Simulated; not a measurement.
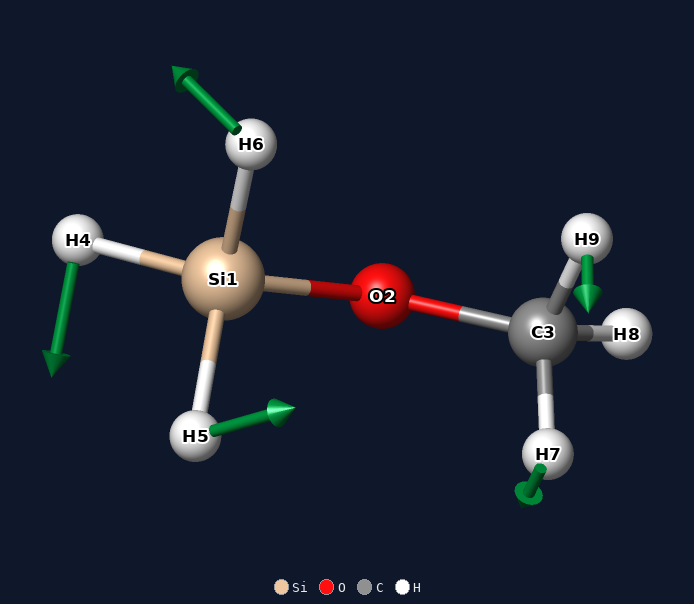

The arrows show one normal mode. Harmonic vibrations computed with RKS PBE0-D4/def2-TZVP at a stationary point of the same level.

Question: Describe the motion.

Answer: A torsion or out-of-plane motion in which bond lengths and bond angles hardly change.

Question: Estimate its harmonic wavenumber.

Answer: 130 cm⁻¹; it is mode 2 of 21 counted from the lowest.

Cost: the PBE0-D4/def2-TZVP vibrational analysis behind this (9 atoms in its input) took 23 s of wall time on 8 threads of Arm Neoverse V2. The host was shared, and the program was a development build.
